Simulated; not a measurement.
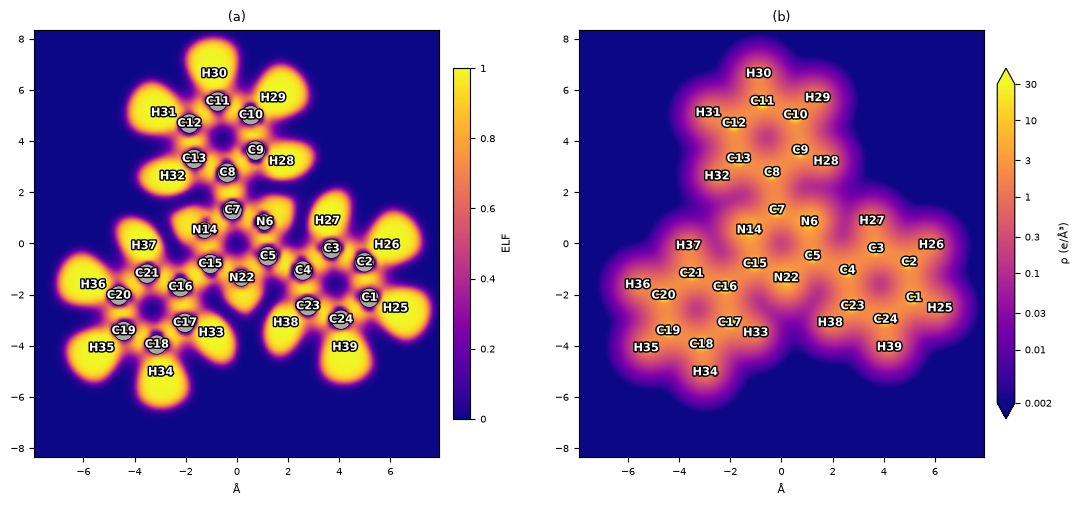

*C$_{21}$H$_{15}$N$_{3}$ (SMILES c1ccc(-c2nc(-c3ccccc3)nc(-c3ccccc3)n2)cc1). (a) ELF; (b) total electron density on the molecular plane. Grey discs cover the atomic cores in the ELF map.*

Geometry: r2SCAN-D4/def2-SVP.

The calculation used RKS PBE0-D4/def2-TZVP.

```xyz
39

C    -2.0585    5.2023    0.1106
C    -0.6768    4.9974    0.0246
C    -0.1617    3.7019   -0.0034
C    -1.0270    2.5953    0.0550
C    -0.4825    1.2192    0.0257
N     0.8468    1.0717   -0.0605
C     1.2947   -0.1912   -0.0840
C     2.7558   -0.4070   -0.1794
C     3.6323    0.6905   -0.2429
C     5.0086    0.4848   -0.3332
C     5.5242   -0.8159   -0.3608
C     4.6568   -1.9124   -0.2977
C     3.2799   -1.7114   -0.2076
N     0.5029   -1.2710   -0.0267
C    -0.8123   -1.0280    0.0583
C    -1.7289   -2.1882    0.1245
C    -3.1180   -1.9906    0.2152
C    -3.9797   -3.0851    0.2775
C    -3.4655   -4.3864    0.2501
C    -2.0838   -4.5896    0.1600
C    -1.2184   -3.4979    0.0974
N    -1.3499    0.1994    0.0872
C    -2.4142    2.8075    0.1414
C    -2.9249    4.1048    0.1688
H    -2.4610    6.2195    0.1324
H     0.0017    5.8542   -0.0210
H     0.9133    3.5222   -0.0704
H     3.2115    1.6978   -0.2202
H     5.6852    1.3429   -0.3823
H     6.6043   -0.9755   -0.4316
H     5.0582   -2.9297   -0.3192
H     2.5876   -2.5543   -0.1575
H    -3.5006   -0.9680    0.2354
H    -5.0594   -2.9246    0.3480
H    -4.1431   -5.2441    0.2992
H    -1.6803   -5.6061    0.1384
H    -0.1377   -3.6367    0.0268
H    -3.0744    1.9390    0.1859
H    -4.0051    4.2633    0.2360
```

Interpret the plot.

Atoms in the plane: C, N and H. C–N (1.34 Å): the density is about 2.5 e/Å³ at the midpoint; the ELF peaks at about 0.90 between the atoms; localised, covalent bonding. C–C (1.39 Å): ρ at the midpoint is about 2.1 e/Å³; the ELF peaks at about 0.95 between the atoms: a covalent bond. C–H (1.09 Å): the density is about 2.1 e/Å³ at the midpoint; the ELF climbs to about 1 towards the hydrogen, as it does in any bond to H; an ordinary covalent bond to hydrogen. C–C (1.48 Å): ρ is about 1.9 e/Å³ halfway; the ELF peaks at about 0.95 between the atoms: a shared electron pair. The ELF also peaks beside N22, N14 and N6, away from the bonds: lone-pair regions.

Cost: the PBE0-D4/def2-TZVP single point behind this (39 atoms in its input) took 10 s (wall time) on one NVIDIA H100 GPU, with 2 threads of AMD EPYC 7R13. Launch command: `dft run in.yaml --threads 2 --pin off --events-out ev --progress --plain --max-ram 32768MiB --backend cuda --devices 0, --max-vram 18GiB`. The host and GPU were shared, so the time is rough. The program was a development build.
